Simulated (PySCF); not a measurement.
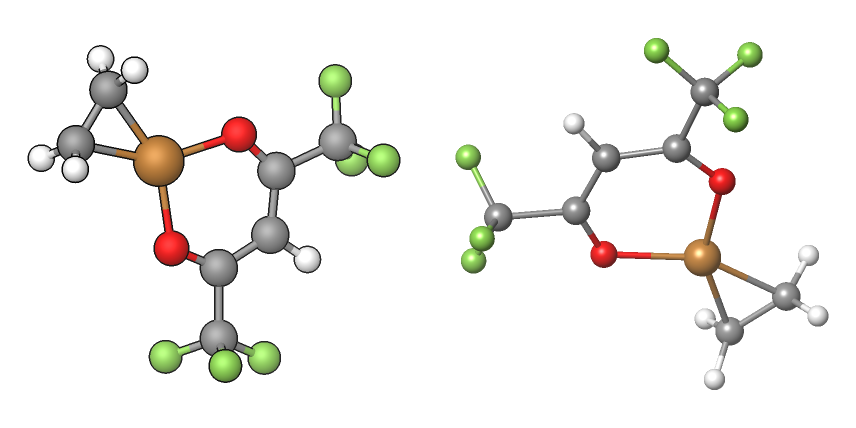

Simulated data, not a measurement (program: PySCF).

Both panels show the same species. Colours: copper orange, oxygen red, carbon grey, fluorine green, hydrogen white.

Charge 0, singlet.

**What is the molecular formula?**

C₇H₅CuF₆O₂, 21 atoms: 7 carbon, 5 hydrogen, 1 copper, 6 fluorine and 2 oxygen.

**Write the SMILES.**

FC(F)(F)C1/C=C(\[O][Cu]2(<-[CH2]=[CH2]->2)<-[O]=1)C(F)(F)F

**Count the bonded pairs by element.**

6 C–F, 5 C–C, 5 C–H, 2 C–O, 2 Cu–O, 2 C–Cu.

Timing: the PBE0-D3(BJ)/def2-SVP geometry optimisation behind this (21 atoms in its input) took 14 min on 2 threads of Intel Xeon 6975P-C, with a peak memory of 2.3 GiB. The host was shared with other jobs.
